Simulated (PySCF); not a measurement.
# C₂H₉GaS₃Si, a complex of two parts: NMR shifts and interaction energy

Aim: the NMR shifts and interaction energy of `C[SiH]1C[S][GaH][S]1` with `S`.

Programs: PySCF 2.14.0. All values are calculated, for the isolated system unless a continuum is named. Atoms count from 0, parts from 1.

## (1) The system as given

16 atoms, charge 0, multiplicity 1; geometry: GFN2-xTB, MD frame. Parts: 1 = atoms 0–12, `C[SiH]1C[S][GaH][S]1`, charge 0; 2 = atoms 13–15, `S`, charge 0.

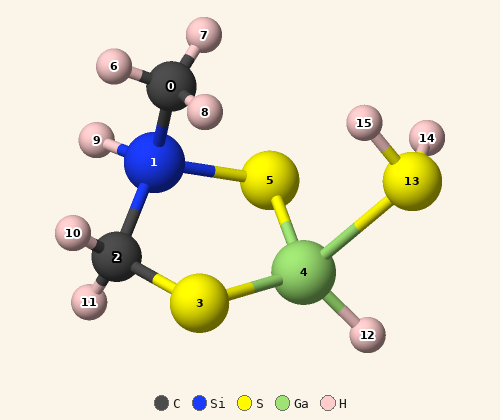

The starting geometry (carbon dark grey, silicon blue, sulfur yellow, gallium green, hydrogen pink), atoms numbered.

## (2) NMR shieldings: 375 fs

What the job is given:

```
{"job": {"kind": "nmr", "xc": "PBE0", "basis": "pcSseg-1", "pop": false}, "charge": 0, "multiplicity": 1, "parts": [{"atoms": "0-12", "charge": 0, "multiplicity": 1}, {"atoms": "13-15", "charge": 0, "multiplicity": 1}]}
C      0.633015     0.094151     1.681239
Si    -0.655087     1.221226     0.830036
C     -2.190929     0.047309     0.662693
S     -1.882995    -1.274964    -0.608824
Ga    -0.548563    -0.106663    -2.002654
S      0.184924     1.825419    -1.077263
H      0.349626    -0.051632     2.704605
H      1.602267     0.572040     1.652750
H      0.708888    -0.942896     1.224441
H     -1.034467     2.488634     1.523814
H     -2.260245    -0.434608     1.626703
H     -3.113705     0.530948     0.438680
H     -0.761939    -0.075183    -3.532588
S      1.852950    -1.337247    -2.218060
H      2.477326    -0.149330    -2.267618
H      2.184330    -1.522816    -0.907696
```

Level: GIAO PBE0/pcSseg-1 NMR shielding, non-relativistic, gas phase.

On the command line:

```
OMP_NUM_THREADS=1 python cluster_run.py task.json out
```

This one command runs all jobs of the session in turn.

The log of the run:

```text
coarse grid: 65384 points
cycle   1  E = -3489.3725466039  dE = -1.382e-01  |g| = 1.055e+00  |ddm| = 3.831e+00
cycle   2  E = -3489.2941717293  dE =  7.837e-02  |g| = 1.276e+00  |ddm| = 1.577e+00
cycle   3  E = -3489.4971522879  dE = -2.030e-01  |g| = 1.101e-01  |ddm| = 1.007e+00
cycle   4  E = -3489.4993726274  dE = -2.220e-03  |g| = 4.203e-02  |ddm| = 1.770e-01
cycle   5  E = -3489.4999057313  dE = -5.331e-04  |g| = 6.557e-03  |ddm| = 5.875e-02
cycle   6  E = -3489.4999157701  dE = -1.004e-05  |g| = 2.577e-03  |ddm| = 9.647e-03
cycle   7  E = -3489.4999175172  dE = -1.747e-06  |g| = 5.884e-04  |ddm| = 3.109e-03
final grid: 131224 points
cycle   8  E = -3489.5000282748  dE =  3.710e-08  |g| = 8.431e-04  |ddm| = 2.376e-03
cycle   9  E = -3489.5000280340  dE =  2.408e-07  |g| = 1.269e-03  |ddm| = 2.253e-03
cycle  10  E = -3489.5000284707  dE = -4.367e-07  |g| = 5.468e-05  |ddm| = 1.337e-03
cycle  11  E = -3489.5000284715  dE = -8.531e-10  |g| = 9.197e-06  |ddm| = 8.868e-05
converged SCF energy = -3489.5000284715

GIAO shielding tensors (ppm)
atom      isotropic    diamagn.    paramagn.     s11        s22        s33       span
  0 C      181.326     253.989     -72.664    166.235    180.265    197.476     31.241
  1 Si     331.040     879.141    -548.101    249.943    347.517    395.659    145.716
  2 C      160.741     256.578     -95.836    135.413    166.292    180.520     45.107
  3 S      625.047    1057.924    -432.877    550.333    625.084    699.725    149.392
  4 Ga    1329.636    2639.338   -1309.701   1188.987   1348.305   1451.617    262.630
  5 S      715.378    1060.858    -345.480    602.927    729.979    813.228    210.301
  6 H       31.992      30.677       1.315     26.825     28.110     41.041     14.216
  7 H       31.818      31.538       0.280     27.142     29.841     38.470     11.327
  8 H       29.780      31.993      -2.212     25.459     31.195     32.687      7.227
  9 H       25.698      28.332      -2.634     21.401     22.990     32.703     11.303
 10 H       29.944      32.240      -2.296     24.614     27.099     38.120     13.506
 11 H       29.830      31.313      -1.483     23.025     27.419     39.046     16.022
 12 H       25.745      28.343      -2.598     18.376     20.177     38.682     20.306
 13 S      619.017    1056.945    -437.928    489.236    637.113    730.701    241.465
 14 H       28.917      30.116      -1.199     22.487     27.200     37.064     14.577
 15 H       28.582      29.962      -1.380     22.971     26.308     36.468     13.497

== part 1 alone, relaxed ==
coarse grid: 54128 points
cycle   1  E = -3090.1444779891  dE = -1.184e-01  |g| = 1.060e+00  |ddm| = 3.536e+00
cycle   2  E = -3090.0340221355  dE =  1.105e-01  |g| = 1.328e+00  |ddm| = 1.547e+00
cycle   3  E = -3090.2652191242  dE = -2.312e-01  |g| = 1.137e-01  |ddm| = 1.054e+00
cycle   4  E = -3090.2678868823  dE = -2.668e-03  |g| = 4.206e-02  |ddm| = 1.755e-01
cycle   5  E = -3090.2684271891  dE = -5.403e-04  |g| = 6.623e-03  |ddm| = 5.362e-02
cycle   6  E = -3090.2684379572  dE = -1.077e-05  |g| = 2.117e-03  |ddm| = 8.580e-03
cycle   7  E = -3090.2684391713  dE = -1.214e-06  |g| = 4.362e-04  |ddm| = 2.717e-03
final grid: 108728 points
cycle   8  E = -3090.2684695903  dE = -3.322e-09  |g| = 5.799e-04  |ddm| = 1.838e-03
cycle   9  E = -3090.2684694864  dE =  1.039e-07  |g| = 8.486e-04  |ddm| = 1.603e-03
cycle  10  E = -3090.2684696889  dE = -2.025e-07  |g| = 5.640e-05  |ddm| = 9.356e-04
cycle  11  E = -3090.2684696897  dE = -8.013e-10  |g| = 8.101e-06  |ddm| = 7.679e-05
converged SCF energy = -3090.2684696897

GIAO shielding tensors (ppm)
atom      isotropic    diamagn.    paramagn.     s11        s22        s33       span
  0 C      185.662     253.741     -68.079    171.637    181.858    203.491     31.854
  1 Si     329.835     879.307    -549.472    264.058    351.271    374.177    110.118
  2 C      164.039     255.632     -91.593    141.431    168.133    182.553     41.122
  3 S      536.982    1057.315    -520.333    366.092    598.337    646.515    280.423
  4 Ga    1179.009    2639.078   -1460.069   1135.461   1172.032   1229.532     94.071
  5 S      669.710    1059.634    -389.924    442.172    711.398    855.559    413.387
  6 H       31.726      30.038       1.688     26.447     27.952     40.780     14.334
  7 H       31.423      29.647       1.776     26.179     29.335     38.756     12.576
  8 H       31.013      31.587      -0.574     25.843     32.153     35.043      9.200
  9 H       26.054      28.895      -2.841     22.137     23.423     32.603     10.465
 10 H       29.506      31.679      -2.173     23.385     27.264     37.869     14.484
 11 H       29.371      31.012      -1.640     22.843     27.080     38.190     15.347
 12 H       24.750      26.726      -1.976     18.384     18.603     37.264     18.880

== part 2 alone, relaxed ==
coarse grid: 2864 points
cycle   1  E = -399.2102470382  dE = -6.646e-02  |g| = 1.648e-01  |ddm| = 1.346e+00
cycle   2  E = -399.2139249218  dE = -3.678e-03  |g| = 1.500e-01  |ddm| = 4.194e-01
cycle   3  E = -399.2202332375  dE = -6.308e-03  |g| = 1.087e-02  |ddm| = 1.886e-01
cycle   4  E = -399.2202445071  dE = -1.127e-05  |g| = 1.085e-03  |ddm| = 5.963e-03
cycle   5  E = -399.2202447309  dE = -2.238e-07  |g| = 3.684e-04  |ddm| = 1.254e-03
final grid: 22496 points
cycle   6  E = -399.2279850968  dE = -4.951e-06  |g| = 2.488e-03  |ddm| = 1.004e-02
cycle   7  E = -399.2279854334  dE = -3.365e-07  |g| = 2.112e-03  |ddm| = 5.132e-03
cycle   8  E = -399.2279863666  dE = -9.333e-07  |g| = 3.540e-05  |ddm| = 2.412e-03
cycle   9  E = -399.2279863670  dE = -3.420e-10  |g| = 1.478e-05  |ddm| = 5.284e-05
converged SCF energy = -399.2279863670

GIAO shielding tensors (ppm)
atom      isotropic    diamagn.    paramagn.     s11        s22        s33       span
  0 S      732.364    1055.778    -323.413    604.661    674.854    917.578    312.917
  1 H       30.934      30.033       0.901     24.128     26.649     42.025     17.897
  2 H       30.937      30.037       0.900     24.131     26.651     42.030     17.899
```

Wall time 67 s (1 thread of Intel Xeon Platinum 8488C, shared host); peak memory 1.1 GiB.

The references, computed at this level on geometries of the same kind, shield at (ppm): $^{1}$H TMS 31.72, $^{13}$C TMS 186.9, $^{29}$Si TMS 349.2, $^{33}$S CS2 504. Their shielding less the atom's gives the shift. The references are single molecules in the gas phase. Each atom is listed at this fixed geometry, with no averaging over motion; a spectrum would average atoms that exchange fast.

| atoms | environment | σ (ppm) | δ (ppm) |
| --- | --- | --- | --- |
| C2 | carbon bonded to S, Si, 2 H | 160.7 | 26.2 |
| C0 | carbon bonded to Si, 3 H | 181.3 | 5.6 |
| H9 | hydrogen on a silicon bonded to 2 C, S | 25.70 | 6.02 |
| H12 | hydrogen on a Ga bonded to 2 S | 25.74 | 5.97 |
| H15 | hydrogen on a sulfur | 28.58 | 3.13 |
| H14 | hydrogen on a sulfur | 28.92 | 2.80 |
| H8 | hydrogen on a carbon bonded to Si | 29.78 | 1.94 |
| H11 | hydrogen on a carbon bonded to S, Si | 29.83 | 1.89 |
| H10 | hydrogen on a carbon bonded to S, Si | 29.94 | 1.77 |
| H7 | hydrogen on a carbon bonded to Si | 31.82 | -0.10 |
| H6 | hydrogen on a carbon bonded to Si | 31.99 | -0.28 |
| Si1 | silicon bonded to 2 C, S, H | 331.0 | 18.1 |
| S13 | sulfur bonded to 2 H | 619 | -115 |
| S3 | sulfur bonded to C, Ga | 625 | -121 |
| S5 | sulfur bonded to Ga, Si | 715 | -212 |
| Ga4 | Ga bonded to 2 S, H | 1330 | – |

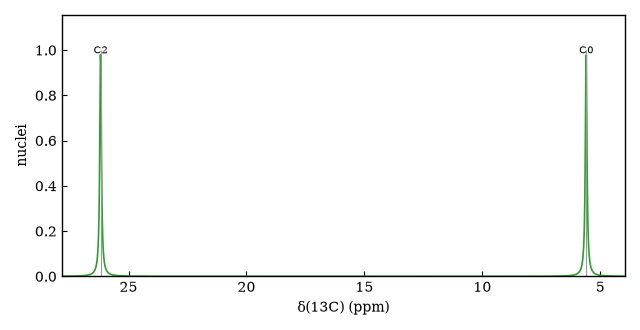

$^{13}$C lines at the computed shifts, without couplings. Lines are broadened to a width of 0.08 ppm (Lorentzian).

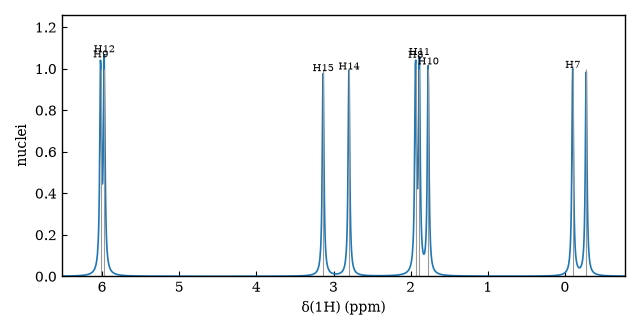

$^{1}$H lines at the computed shifts, without couplings. Lines are broadened to a width of 0.03 ppm (Lorentzian).

Ring of atoms Si1, C2, S3, Ga4, S5: NICS(0) -7.5, NICS(1) -4.5, NICS(1)zz -2.1 ppm (means of both faces).

## (3) Interaction energy: PBE0-D3(BJ)/def2-SVP, 375 fs

Same as in step 2 but for these lines:

```diff
@@ -1,2 +1,2 @@
-{"job": {"kind": "nmr", "xc": "PBE0", "basis": "pcSseg-1", "pop": false}, "charge": 0, "multiplicity": 1, "parts": [{"atoms": "0-12", "charge": 0, "multiplicity": 1}, {"atoms": "13-15", "charge": 0, "multiplicity": 1}]}
+{"job": {"kind": "inter", "xc": "PBE0", "basis": "def2-SVP", "disp": "d3bj"}, "charge": 0, "multiplicity": 1, "parts": [{"atoms": "0-12", "charge": 0, "multiplicity": 1}, {"atoms": "13-15", "charge": 0, "multiplicity": 1}]}
 C      0.633015     0.094151     1.681239
```

Level: PBE0-D3(BJ)/def2-SVP interaction energy, counterpoise and uncorrected, gas phase.

The log of the run:

```text
part 1, own basis, geometry of the cluster
coarse grid: 54128 points
cycle   1  E = -3089.7892245153  dE = -1.376e-01  |g| = 6.108e-01  |ddm| = 3.740e+00
cycle   2  E = -3089.7283924490  dE =  6.083e-02  |g| = 8.236e-01  |ddm| = 1.451e+00
cycle   3  E = -3089.8680115289  dE = -1.396e-01  |g| = 6.190e-02  |ddm| = 8.987e-01
cycle   4  E = -3089.8690035318  dE = -9.920e-04  |g| = 2.398e-02  |ddm| = 1.068e-01
cycle   5  E = -3089.8691674271  dE = -1.639e-04  |g| = 5.498e-03  |ddm| = 3.161e-02
cycle   6  E = -3089.8691757686  dE = -8.342e-06  |g| = 1.147e-03  |ddm| = 7.092e-03
final grid: 108728 points
cycle   7  E = -3089.8692276106  dE =  1.606e-07  |g| = 1.413e-03  |ddm| = 3.323e-03
cycle   8  E = -3089.8692271479  dE =  4.627e-07  |g| = 1.930e-03  |ddm| = 3.993e-03
cycle   9  E = -3089.8692282145  dE = -1.067e-06  |g| = 1.622e-04  |ddm| = 2.237e-03
cycle  10  E = -3089.8692282200  dE = -5.586e-09  |g| = 1.379e-05  |ddm| = 1.799e-04
cycle  11  E = -3089.8692282201  dE = -7.503e-11  |g| = 4.884e-06  |ddm| = 2.350e-05
converged SCF energy = -3089.8692282201

part 2, own basis, geometry of the cluster
coarse grid: 2864 points
cycle   1  E = -399.0748674322  dE = -1.037e-01  |g| = 1.681e-01  |ddm| = 1.382e+00
cycle   2  E = -399.0786249575  dE = -3.758e-03  |g| = 1.470e-01  |ddm| = 4.585e-01
cycle   3  E = -399.0853190625  dE = -6.694e-03  |g| = 3.683e-03  |ddm| = 2.124e-01
cycle   4  E = -399.0853227136  dE = -3.651e-06  |g| = 5.294e-04  |ddm| = 4.033e-03
final grid: 22496 points
cycle   5  E = -399.1202031063  dE = -4.573e-06  |g| = 2.913e-03  |ddm| = 1.445e-02
cycle   6  E = -399.1202039446  dE = -8.383e-07  |g| = 2.326e-03  |ddm| = 7.573e-03
cycle   7  E = -399.1202054944  dE = -1.550e-06  |g| = 9.565e-05  |ddm| = 3.435e-03
cycle   8  E = -399.1202054976  dE = -3.140e-09  |g| = 1.152e-05  |ddm| = 1.137e-04
cycle   9  E = -399.1202054976  dE = -4.405e-11  |g| = 8.594e-07  |ddm| = 1.267e-05
converged SCF energy = -399.1202054976

part 1, own basis, relaxed alone
coarse grid: 54128 points
cycle   1  E = -3089.8083757321  dE = -1.208e-01  |g| = 6.036e-01  |ddm| = 3.738e+00
cycle   2  E = -3089.7567448896  dE =  5.163e-02  |g| = 7.986e-01  |ddm| = 1.387e+00
cycle   3  E = -3089.8830722706  dE = -1.263e-01  |g| = 5.842e-02  |ddm| = 8.437e-01
cycle   4  E = -3089.8839093704  dE = -8.371e-04  |g| = 2.173e-02  |ddm| = 9.578e-02
cycle   5  E = -3089.8840407300  dE = -1.314e-04  |g| = 4.771e-03  |ddm| = 2.882e-02
cycle   6  E = -3089.8840470851  dE = -6.355e-06  |g| = 9.305e-04  |ddm| = 6.470e-03
final grid: 108728 points
cycle   7  E = -3089.8840626439  dE =  3.451e-08  |g| = 1.048e-03  |ddm| = 2.919e-03
cycle   8  E = -3089.8840624501  dE =  1.938e-07  |g| = 1.343e-03  |ddm| = 2.992e-03
cycle   9  E = -3089.8840629943  dE = -5.442e-07  |g| = 1.576e-04  |ddm| = 1.647e-03
cycle  10  E = -3089.8840629986  dE = -4.208e-09  |g| = 1.223e-05  |ddm| = 1.443e-04
cycle  11  E = -3089.8840629986  dE = -1.819e-11  |g| = 4.261e-06  |ddm| = 2.002e-05
converged SCF energy = -3089.8840629986

part 2, own basis, relaxed alone
coarse grid: 2864 points
cycle   1  E = -399.0752983562  dE = -7.873e-02  |g| = 1.642e-01  |ddm| = 1.396e+00
cycle   2  E = -399.0791609511  dE = -3.863e-03  |g| = 1.394e-01  |ddm| = 4.492e-01
cycle   3  E = -399.0850480367  dE = -5.887e-03  |g| = 3.451e-03  |ddm| = 2.027e-01
cycle   4  E = -399.0850511253  dE = -3.089e-06  |g| = 3.952e-04  |ddm| = 3.510e-03
final grid: 22496 points
cycle   5  E = -399.1198265498  dE = -4.114e-06  |g| = 2.681e-03  |ddm| = 1.390e-02
cycle   6  E = -399.1198273015  dE = -7.517e-07  |g| = 2.095e-03  |ddm| = 6.997e-03
cycle   7  E = -399.1198285396  dE = -1.238e-06  |g| = 7.503e-05  |ddm| = 3.120e-03
cycle   8  E = -399.1198285415  dE = -1.910e-09  |g| = 1.089e-05  |ddm| = 9.135e-05
cycle   9  E = -399.1198285415  dE = -3.928e-11  |g| = 7.672e-07  |ddm| = 1.133e-05
converged SCF energy = -399.1198285415

cluster
final grid: 131224 points
cycle   1  E = -3489.0080575313  dE = -2.672e-02  |g| = 7.665e-02  |ddm| = 7.768e-01
cycle   2  E = -3489.0089964225  dE = -9.389e-04  |g| = 5.953e-02  |ddm| = 2.398e-01
cycle   3  E = -3489.0101665220  dE = -1.170e-03  |g| = 9.820e-03  |ddm| = 1.017e-01
cycle   4  E = -3489.0101917934  dE = -2.527e-05  |g| = 4.038e-03  |ddm| = 1.792e-02
cycle   5  E = -3489.0101948628  dE = -3.069e-06  |g| = 1.258e-03  |ddm| = 5.519e-03
cycle   6  E = -3489.0101952393  dE = -3.764e-07  |g| = 1.491e-04  |ddm| = 1.639e-03
cycle   7  E = -3489.0101952447  dE = -5.444e-09  |g| = 8.640e-05  |ddm| = 3.216e-04
cycle   8  E = -3489.0101952468  dE = -2.057e-09  |g| = 1.463e-05  |ddm| = 1.050e-04
cycle   9  E = -3489.0101952468  dE = -5.275e-11  |g| = 4.247e-06  |ddm| = 2.433e-05
converged SCF energy = -3489.0101952468

part 1 in the basis of the cluster
final grid: 131224 points
cycle   1  E = -3089.8703445222  dE = -1.118e-03  |g| = 2.684e-03  |ddm| = 2.568e-01
cycle   2  E = -3089.8703486320  dE = -4.110e-06  |g| = 1.795e-03  |ddm| = 1.496e-02
cycle   3  E = -3089.8703495348  dE = -9.028e-07  |g| = 9.760e-04  |ddm| = 4.152e-03
cycle   4  E = -3089.8703497988  dE = -2.640e-07  |g| = 3.003e-04  |ddm| = 1.282e-03
cycle   5  E = -3089.8703498112  dE = -1.238e-08  |g| = 1.680e-05  |ddm| = 2.303e-04
cycle   6  E = -3089.8703498113  dE = -8.640e-11  |g| = 7.261e-06  |ddm| = 3.406e-05
converged SCF energy = -3089.8703498113

part 2 in the basis of the cluster
final grid: 131224 points
cycle   1  E = -399.1239507171  dE = -3.755e-03  |g| = 1.228e-02  |ddm| = 4.125e-01
cycle   2  E = -399.1240111974  dE = -6.048e-05  |g| = 8.110e-03  |ddm| = 4.318e-02
cycle   3  E = -399.1240315428  dE = -2.035e-05  |g| = 1.430e-03  |ddm| = 1.607e-02
cycle   4  E = -399.1240323224  dE = -7.796e-07  |g| = 1.017e-04  |ddm| = 3.141e-03
cycle   5  E = -399.1240323260  dE = -3.594e-09  |g| = 1.947e-05  |ddm| = 1.733e-04
cycle   6  E = -399.1240323262  dE = -1.504e-10  |g| = 1.462e-06  |ddm| = 3.526e-05
converged SCF energy = -399.1240323262

Interaction energy (kcal/mol)
  counterpoise      -12.832
  uncorrected       -15.945
  dispersion part    -2.909
  deformation         8.954
  binding            -3.878

Decomposition of the uncorrected value (kcal/mol)
  electrostatic     -23.609
  Pauli              28.684
  orbital           -18.110
  dispersion         -2.909

Charge of each part in the cluster: -0.122 0.122
```

Wall time 58 s (1 thread of Intel Xeon Platinum 8488C, shared host); peak memory 0.74 GiB.

Contacts at this geometry (a selection, picked against the atoms' radii; other short pairs can be missing):

| atoms | distance (Å) | kind (by distance and angle) | angle (°) |
| --- | --- | --- | --- |
| Ga4···S13 | 2.71 | inside the van der Waals sum | – |

The decomposition goes in steps from the parts' own densities: electrostatics between them unchanged, then the rise on making their orbitals orthogonal (called Pauli here; it holds the exchange-correlation between the parts too, so it can be small or negative at long range), then orbital relaxation, then the dispersion term. Charges of the parts share the cluster's density out in proportion to the parts' own densities.

The SCF energies in the log hold no dispersion term; the tabulated energies do.

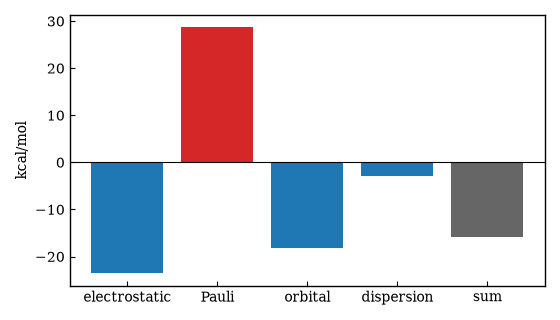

The terms of the uncorrected interaction energy.

The parts:

| part | SMILES | deformation (kcal/mol) | HOMO alone (eV) | charge in the cluster (e) |
| --- | --- | --- | --- | --- |
| 1 | C[SiH]1C[S][GaH][S]1 | 9.19 | -6.87 | -0.122 |
| 2 | S | -0.24 | -7.23 | 0.122 |

A deformation below zero shows that the part was relaxed at another level.

## (4) Nuclear shieldings: 600 fs

What the job is given:

```
{"job": {"kind": "nmr", "xc": "PBE0", "basis": "pcSseg-1", "pop": false}, "charge": 0, "multiplicity": 1, "parts": [{"atoms": "0-12", "charge": 0, "multiplicity": 1}, {"atoms": "13-15", "charge": 0, "multiplicity": 1}]}
C      0.411466     0.528516     1.999684
Si    -0.868139     1.248772     0.761644
C     -2.250246    -0.052933     0.494757
S     -1.640991    -1.514731    -0.488683
Ga    -0.564500    -0.269115    -1.960162
S      0.191376     1.601809    -1.077996
H      0.060064     0.481997     3.024091
H      1.355667     1.092955     1.964156
H      0.619544    -0.516316     1.730663
H     -1.389010     2.547709     1.203885
H     -2.569577    -0.524910     1.434486
H     -3.133291     0.327221     0.051377
H     -0.661761    -0.327649    -3.531604
S      1.835100    -1.416696    -1.871166
H      2.337214    -0.385062    -2.513948
H      2.118961    -0.823369    -0.699189
```

With the program's defaults for keys left out, this is: GIAO PBE0/pcSseg-1 NMR shielding, non-relativistic, gas phase.

The log of the run:

```text
coarse grid: 65384 points
cycle   1  E = -3489.3801869357  dE = -2.133e-02  |g| = 1.051e+00  |ddm| = 3.856e+00
cycle   2  E = -3489.3104235749  dE =  6.976e-02  |g| = 1.258e+00  |ddm| = 1.522e+00
cycle   3  E = -3489.4994627943  dE = -1.890e-01  |g| = 1.046e-01  |ddm| = 9.576e-01
cycle   4  E = -3489.5013386714  dE = -1.876e-03  |g| = 3.942e-02  |ddm| = 1.610e-01
cycle   5  E = -3489.5017934855  dE = -4.548e-04  |g| = 4.946e-03  |ddm| = 5.296e-02
cycle   6  E = -3489.5017989893  dE = -5.504e-06  |g| = 2.211e-03  |ddm| = 8.054e-03
final grid: 131224 points
cycle   7  E = -3489.5018458194  dE =  4.576e-07  |g| = 2.613e-03  |ddm| = 5.770e-03
cycle   8  E = -3489.5018446732  dE =  1.146e-06  |g| = 3.317e-03  |ddm| = 6.440e-03
cycle   9  E = -3489.5018476956  dE = -3.022e-06  |g| = 3.011e-04  |ddm| = 3.578e-03
cycle  10  E = -3489.5018477177  dE = -2.207e-08  |g| = 3.328e-05  |ddm| = 3.254e-04
cycle  11  E = -3489.5018477180  dE = -2.901e-10  |g| = 5.656e-06  |ddm| = 4.461e-05
converged SCF energy = -3489.5018477180

GIAO shielding tensors (ppm)
atom      isotropic    diamagn.    paramagn.     s11        s22        s33       span
  0 C      182.536     254.073     -71.537    164.500    183.819    199.290     34.790
  1 Si     341.272     878.536    -537.264    281.988    358.117    383.712    101.723
  2 C      165.281     255.048     -89.767    138.850    173.568    183.426     44.575
  3 S      671.591    1058.825    -387.235    592.182    667.220    755.371    163.189
  4 Ga    1347.232    2641.088   -1293.856   1176.229   1396.419   1469.046    292.817
  5 S      737.465    1061.478    -324.013    643.611    729.629    839.155    195.545
  6 H       31.622      29.401       2.221     26.358     27.640     40.866     14.508
  7 H       31.275      30.329       0.946     26.160     29.727     37.939     11.780
  8 H       30.851      32.722      -1.871     26.141     32.261     34.151      8.009
  9 H       26.238      28.241      -2.003     22.063     23.351     33.299     11.236
 10 H       29.240      30.736      -1.496     22.868     26.513     38.339     15.471
 11 H       30.268      31.184      -0.917     23.512     27.730     39.561     16.048
 12 H       25.767      28.558      -2.791     18.727     20.197     38.377     19.650
 13 S      610.519    1057.280    -446.761    457.333    656.505    717.720    260.387
 14 H       29.707      30.731      -1.024     23.552     27.271     38.298     14.747
 15 H       29.276      30.446      -1.170     23.377     27.650     36.802     13.425
```

It took 44 s on 1 thread of Intel Xeon Platinum 8488C, shared host; peak memory 1.1 GiB.

In short: δ C2 21.6, C0 4.4, Si1 7.9, S13 -107, H12 5.95, H9 5.48 ppm.

(Continued in part 2 of 4.)
